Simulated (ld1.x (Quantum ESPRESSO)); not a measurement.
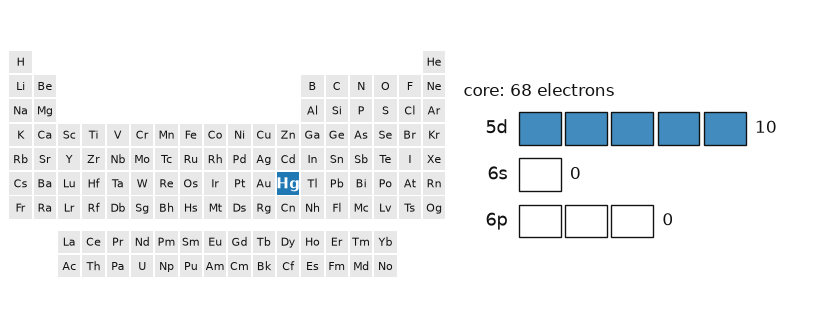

**Figure 1.** Left, the place of mercury in the periodic table; right, the valence shells of the reference configuration: a box for each of the 2l + 1 orbitals, shaded by the share of the shell that is filled, with the electron count at the right.

# Hg: pseudopotential generation (part 1 of 2)

- system: mercury (Hg, Z = 80), core [Xe] 4f14, reference valence 5d10 6s0 6p0 (an ion of charge +2), valence charge 12.
- method: PAW potential, LDA (PZ), scalar-relativistic, made with ld1.x (Quantum ESPRESSO) 7.5

The input:
```
 &input
   title='Hg', zed=80., rel=1, dft='PZ', iswitch=3,
   config='[Xe] 4f14 5d10 6s0 6p0',
   nld=3, rlderiv=3.50, eminld=-4.0, emaxld=5.0, deld=0.02
 /
 &inputp
   pseudotype=3, lpaw=.true., tm=.true., lloc=-2, rcloc=1.50,
   nlcc=.false.,
   which_augfun='BESSEL', rmatch_augfun=1.05,
   file_pseudopw='Hg.UPF', file_wfcaegen='ae.wfc', file_wfcncgen='nc.wfc', file_beta='beta', file_chi='chi', file_wfcusgen='us.wfc'
 /
6
6S  1  0   0.00   0.00  1.65  1.90  0.0
6S  1  0   0.00  -0.40  1.65  1.90  0.0
6P  2  1   0.00   0.00  2.70  3.22  0.0
6P  2  1   0.00  -0.70  2.70  3.22  0.0
5D  3  2  10.00   0.00  1.35  1.60  0.0
5D  3  2   0.00   0.35  1.35  1.60  0.0
 &test
   configts(1)='5d10 6s0 6p0'
 /
```

Input of the test run:
```
 &input
   title='Hg', zed=80., rel=1, dft='PZ', iswitch=2,
   config='[Xe] 4f14 5d10 6s0 6p0'
 /
 &test
   file_pseudo='Hg.UPF', nconf=10,
   configts(1)='5d10 6s0 6p0',
   configts(2)='5d10 6s2 6p0',
   configts(3)='5d10 6s1 6p0',
   configts(4)='5d9 6s0 6p0',
   configts(5)='5d10 6s1.5 6p0',
   configts(6)='5d9 6s2 6p0',
   configts(7)='5d10 6s1 6p1',
   configts(8)='5d9 6s2 6p1',
   configts(9)='5d10 6s1 6p0', lsdts(9)=1,
   configts(10)='5d9 6s0 6p0', lsdts(10)=1
 /
```

Hardware: 1 CPU thread, shared host.

Command:
```bash
ld1.x < Hg.in > Hg.out
```

Output:
```
     Program LD1 v.7.5
     --------------------------- All-electron run ----------------------------

     Hg
     scalar relativistic calculation

     atomic number is 80.00
     dft =PZ   lsd =0 sic =0 latt =0  beta=0.20 tr2=1.0E-14
     Exchange-correlation= PZ
                           (   1   1   0   0   0   0   0)
     mesh =1279 r(mesh) =  98.78773 a.u. xmin = -7.00 dx = 0.01250
     1 Ry =  13.60569312 eV, c = 137.03599908

     n l     nl                  e(Ry)          e(Ha)          e(eV)
     1 0     1S 1( 2.00)     -6110.7702     -3055.3851    -83141.2641
     2 0     2S 1( 2.00)     -1084.2793      -542.1396    -14752.3709
     2 1     2P 1( 6.00)      -935.4285      -467.7143    -12727.1533
     3 0     3S 1( 2.00)      -258.3591      -129.1795     -3515.1540
     3 1     3P 1( 6.00)      -215.3663      -107.6831     -2930.2075
     4 0     4S 1( 2.00)       -57.8615       -28.9308      -787.2463
     4 1     4P 1( 6.00)       -43.7642       -21.8821      -595.4425
     3 2     3D 1(10.00)      -170.0936       -85.0468     -2314.2417
     5 0     5S 1( 2.00)       -10.1334        -5.0667      -137.8719
     5 1     5P 1( 6.00)        -6.3287        -3.1643       -86.1061
     4 2     4D 1(10.00)       -27.0457       -13.5229      -367.9757
     4 3     4F 1(14.00)        -8.4978        -4.2489      -115.6180
     5 2     5D 1(10.00)        -2.1368        -1.0684       -29.0722
     6 0     6S 1( 0.00)        -1.7482        -0.8741       -23.7853
     6 1     6P 1( 0.00)        -1.1072        -0.5536       -15.0639

     final scf error:  4.1E-15 reached in  23 iterations

     Etot =  -39221.726158 Ry,  -19610.863079 Ha, -533638.769860 eV

     Ekin =   44030.625618 Ry,   22015.312809 Ha,  599067.180168 eV
     Encl =  -97631.355762 Ry,  -48815.677881 Ha,-1328342.265682 eV
     Eh   =   15097.176523 Ry,    7548.588261 Ha,  205407.550795 eV
     Exc  =    -718.172537 Ry,    -359.086268 Ha,   -9771.235142 eV

     normalization and overlap integrals

     s(1S/1S) =  1.000000  <r> =   0.0166  <r2> =    0.0004  r(max) =   0.0102
     s(2S/2S) =  1.000000  <r> =   0.0700  <r2> =    0.0058  r(max) =   0.0589
     s(2P/2P) =  1.000000  <r> =   0.0633  <r2> =    0.0049  r(max) =   0.0488
     s(3S/3S) =  1.000000  <r> =   0.1808  <r2> =    0.0374  r(max) =   0.1662
     s(3P/3P) =  1.000000  <r> =   0.1822  <r2> =    0.0385  r(max) =   0.1662
     s(4S/4S) =  1.000000  <r> =   0.3994  <r2> =    0.1801  r(max) =   0.3746
     s(4P/4P) =  1.000000  <r> =   0.4258  <r2> =    0.2060  r(max) =   0.3938
     s(3D/3D) =  1.000000  <r> =   0.1651  <r2> =    0.0319  r(max) =   0.1361
     s(5S/5S) =  1.000000  <r> =   0.9006  <r2> =    0.9099  r(max) =   0.8232
     s(5P/5P) =  1.000000  <r> =   1.0383  <r2> =    1.2190  r(max) =   0.9328
     s(4D/4D) =  1.000000  <r> =   0.4492  <r2> =    0.2331  r(max) =   0.4037
     s(4F/4F) =  1.000000  <r> =   0.4826  <r2> =    0.2811  r(max) =   0.3653
     s(5D/5D) =  1.000000  <r> =   1.4434  <r2> =    2.4378  r(max) =   1.1537
     s(6S/6S) =  1.000000  <r> =   2.3550  <r2> =    6.2189  r(max) =   2.0761
     s(6P/6P) =  1.000000  <r> =   2.9888  <r2> =   10.0480  r(max) =   2.5999

     ------------------------ End of All-electron run ------------------------

     --------------------- Generating PAW atomic setup --------------------

      Generating local potential from pseudized AE potential:
      Matching radius rcloc =   1.5000
      Enforcing V''(0)=0 (lloc=-2)

      Local pseudo, rcloc= 1.481 Estimated cut-off energy=    14.72 Ry

      Computing core charge for PAW:

       r > 0.97 : true rho core
       r < 0.97 : rho core = a sin(br)/r    a=  23.74  b=   2.56

      Integrated core pseudo-charge :  13.96
      Wfc-us  6S rcutus= 1.902  Estimated cut-off energy=    11.72 Ry
      Wfc-us  6S rcutus= 1.902  Estimated cut-off energy=    13.38 Ry
      Wfc-us  6P rcutus= 3.215  Estimated cut-off energy=     7.63 Ry
      Wfc-us  6P rcutus= 3.215  Estimated cut-off energy=     8.77 Ry
      Wfc-us  5D rcutus= 1.597  Estimated cut-off energy=    45.33 Ry
      Wfc-us  5D rcutus= 1.597  Estimated cut-off energy=    59.88 Ry

     Required augmentation: BESSEL   radius:    1.050000
     Suggested rho cutoff for augmentation:  88.86 Ry

     Estimated PAW energy = -781.295700 Ryd

     The PAW screened D coefficients
     0.70640     0.76396     0.00000     0.00000     0.00000     0.00000
     0.76396     0.82217     0.00000     0.00000     0.00000     0.00000
     0.00000     0.00000     1.21209     0.88096     0.00000     0.00000
     0.00000     0.00000     0.88096     0.64332     0.00000     0.00000
     0.00000     0.00000     0.00000     0.00000    -0.87786    -0.65149
     0.00000     0.00000     0.00000     0.00000    -0.65149    -0.49409

     The PAW descreened D coefficients (US)
     0.87866     0.83933     0.00000     0.00000     0.00000     0.00000
     0.83933     0.80604     0.00000     0.00000     0.00000     0.00000
     0.00000     0.00000    -1.84120    -1.28625     0.00000     0.00000
     0.00000     0.00000    -1.28625    -0.90104     0.00000     0.00000
     0.00000     0.00000     0.00000     0.00000    -0.05105    -0.07010
     0.00000     0.00000     0.00000     0.00000    -0.07010    -0.06797

     ------------------- End of pseudopotential generation -------------------

     --------------------------- All-electron run ----------------------------

     Hg
     scalar relativistic calculation

     atomic number is 80.00
     dft = SLA  PZ   NOGX NOGC   lsd =0 sic =0 latt =0  beta=0.20 tr2=1.0E-14
     Exchange-correlation=  SLA  PZ   NOGX NOGC
                           (   1   1   0   0   0   0   0)
     mesh =1279 r(mesh) =  98.78773 a.u. xmin = -7.00 dx = 0.01250
     1 Ry =  13.60569312 eV, c = 137.03599908

     n l     nl                  e(Ry)          e(Ha)          e(eV)
     1 0     1S 1( 2.00)     -6110.7702     -3055.3851    -83141.2641
     2 0     2S 1( 2.00)     -1084.2793      -542.1396    -14752.3709
     2 1     2P 1( 6.00)      -935.4285      -467.7143    -12727.1533
     3 0     3S 1( 2.00)      -258.3591      -129.1795     -3515.1540
     3 1     3P 1( 6.00)      -215.3663      -107.6831     -2930.2075
     4 0     4S 1( 2.00)       -57.8615       -28.9308      -787.2463
     4 1     4P 1( 6.00)       -43.7642       -21.8821      -595.4425
     3 2     3D 1(10.00)      -170.0936       -85.0468     -2314.2417
     5 0     5S 1( 2.00)       -10.1334        -5.0667      -137.8719
     5 1     5P 1( 6.00)        -6.3287        -3.1643       -86.1061
     4 2     4D 1(10.00)       -27.0457       -13.5229      -367.9757
     4 3     4F 1(14.00)        -8.4978        -4.2489      -115.6180
     5 2     5D 1(10.00)        -2.1368        -1.0684       -29.0722
     6 0     6S 1( 0.00)        -1.7482        -0.8741       -23.7853
     6 1     6P 1( 0.00)        -1.1072        -0.5536       -15.0639

     final scf error:  4.1E-15 reached in  23 iterations

     Etot =  -39221.726158 Ry,  -19610.863079 Ha, -533638.769860 eV

     Ekin =   44030.625618 Ry,   22015.312809 Ha,  599067.180168 eV
     Encl =  -97631.355762 Ry,  -48815.677881 Ha,-1328342.265682 eV
     Eh   =   15097.176523 Ry,    7548.588261 Ha,  205407.550795 eV
     Exc  =    -718.172537 Ry,    -359.086268 Ha,   -9771.235142 eV

     normalization and overlap integrals

     s(1S/1S) =  1.000000  <r> =   0.0166  <r2> =    0.0004  r(max) =   0.0102
     s(2S/2S) =  1.000000  <r> =   0.0700  <r2> =    0.0058  r(max) =   0.0589
     s(2P/2P) =  1.000000  <r> =   0.0633  <r2> =    0.0049  r(max) =   0.0488
     s(3S/3S) =  1.000000  <r> =   0.1808  <r2> =    0.0374  r(max) =   0.1662
     s(3P/3P) =  1.000000  <r> =   0.1822  <r2> =    0.0385  r(max) =   0.1662
     s(4S/4S) =  1.000000  <r> =   0.3994  <r2> =    0.1801  r(max) =   0.3746
     s(4P/4P) =  1.000000  <r> =   0.4258  <r2> =    0.2060  r(max) =   0.3938
     s(3D/3D) =  1.000000  <r> =   0.1651  <r2> =    0.0319  r(max) =   0.1361
     s(5S/5S) =  1.000000  <r> =   0.9006  <r2> =    0.9099  r(max) =   0.8232
     s(5P/5P) =  1.000000  <r> =   1.0383  <r2> =    1.2190  r(max) =   0.9328
     s(4D/4D) =  1.000000  <r> =   0.4492  <r2> =    0.2331  r(max) =   0.4037
     s(4F/4F) =  1.000000  <r> =   0.4826  <r2> =    0.2811  r(max) =   0.3653
     s(5D/5D) =  1.000000  <r> =   1.4434  <r2> =    2.4378  r(max) =   1.1537
     s(6S/6S) =  1.000000  <r> =   2.3550  <r2> =    6.2189  r(max) =   2.0761
     s(6P/6P) =  1.000000  <r> =   2.9888  <r2> =   10.0480  r(max) =   2.5999

     ------------------------ End of All-electron run ------------------------

     Computing logarithmic derivative in   3.48770

       Warning: n=1, l=0 expected 0 nodes, found 1
       Setting wfc to zero for this iteration
       (This warning will only be printed once per wavefunction)

       Zero norm: self consistency problem; state:  2 (l=  0, j=0.0)
     Computing logarithmic derivative in   3.48770
     Computing the partial wave expansion
     R is outside the sphere for l=    0 j= 0.00
     R is outside the sphere for l=    0 j= 0.00
     R is outside the sphere for l=    1 j= 0.00
     R is outside the sphere for l=    1 j= 0.00
     R is outside the sphere for l=    2 j= 0.00
     R is outside the sphere for l=    2 j= 0.00

     ---------------------- Testing the pseudopotential ----------------------

     Hg
     scalar relativistic calculation

     atomic number is 80.00   valence charge is 12.00
     dft = SLA  PZ   NOGX NOGC   lsd =0 sic =0 latt =0  beta=0.20 tr2=1.0E-14
     mesh =1279 r(mesh) =  98.78773 xmin = -7.00 dx = 0.01250

     n l     nl             e AE (Ry)        e PS (Ry)    De AE-PS (Ry)
     3 2     5D   1(10.00)       -2.13676       -2.13678        0.00001
     1 0     6S   1( 0.00)       -1.74819       -1.74819        0.00000
     2 1     6P   1( 0.00)       -1.10718       -1.10718        0.00000

     eps = 4.1E-15  iter =  4

     Etot =  -39221.726158 Ry,  -19610.863079 Ha, -533638.769860 eV
     Etotps =  -781.295763 Ry,    -390.647882 Ha,  -10630.070393 eV

     Ekin =     190.848251 Ry,      95.424125 Ha,    2596.622735 eV
     Encl =    -316.703067 Ry,    -158.351534 Ha,   -4308.964741 eV
     Ehrt =      62.731557 Ry,      31.365779 Ha,     853.506317 eV
     Ecxc =    -718.172504 Ry,    -359.086252 Ha,   -9771.234705 eV

     ---------------------- End of pseudopotential test ----------------------
```

Output of the test run (extracts):
```
     ---------------------- Testing the pseudopotential ----------------------

     Hg
     scalar relativistic calculation

     atomic number is 80.00   valence charge is 12.00
     dft =SLA  PZ   NOGX NOGC   lsd =0 sic =0 latt =0  beta=0.20 tr2=1.0E-14
     mesh =1279 r(mesh) =  98.78773 xmin = -7.00 dx = 0.01250

     n l     nl             e AE (Ry)        e PS (Ry)    De AE-PS (Ry)
     3 2     5D   1(10.00)       -2.13676       -2.13678        0.00001
     1 0     6S   1( 0.00)       -1.74819       -1.74819        0.00000
     2 1     6P   1( 0.00)       -1.10718       -1.10718        0.00000

     eps = 4.1E-15  iter =  4

     Etot =  -39221.726158 Ry,  -19610.863079 Ha, -533638.769860 eV
     Etotps =  -781.295763 Ry,    -390.647882 Ha,  -10630.070393 eV

     Ekin =     190.848251 Ry,      95.424125 Ha,    2596.622735 eV
     Encl =    -316.703067 Ry,    -158.351534 Ha,   -4308.964741 eV
     Ehrt =      62.731557 Ry,      31.365779 Ha,     853.506317 eV
     Ecxc =    -718.172504 Ry,    -359.086252 Ha,   -9771.234705 eV

     ---------------------- End of pseudopotential test ----------------------

     ---------------------- Testing the pseudopotential ----------------------

     Hg
     scalar relativistic calculation

     atomic number is 80.00   valence charge is 12.00
     dft =SLA  PZ   NOGX NOGC   lsd =0 sic =0 latt =0  beta=0.20 tr2=1.0E-14
     mesh =1279 r(mesh) =  98.78773 xmin = -7.00 dx = 0.01250

     n l     nl             e AE (Ry)        e PS (Ry)    De AE-PS (Ry)
     3 2     5D   1(10.00)       -0.74000       -0.48774       -0.25227  !
     1 0     6S   1( 2.00)       -0.52439       -0.52439        0.00000
     2 1     6P   1( 0.00)       -0.08736       -0.08736        0.00000

     eps = 5.0E-16  iter = 16

     Etot =  -39223.963748 Ry,  -19611.981874 Ha, -533669.213822 eV
     Etotps =  -704.762598 Ry,    -352.381299 Ha,   -9588.783637 eV
     dEtot_ae =      -2.237590 Ry
     dEtot_ps =      76.533165 Ry,   Delta E=     -78.770755 Ry

     Ekin =      -5.926148 Ry,      -2.963074 Ha,     -80.629344 eV
     Encl =       0.000000 Ry,       0.000000 Ha,       0.000000 eV
     Ehrt =       0.000000 Ry,       0.000000 Ha,       0.000000 eV
     Ecxc =    -698.836451 Ry,    -349.418225 Ha,   -9508.154293 eV

     ---------------------- End of pseudopotential test ----------------------
```

(Continued in part 2.) Outcome of the run: generated, with a ghost state; ld1.x warns of wrong node counts.

Run time: the run behind this took 2.7 s of wall time on one thread (processor not recorded).
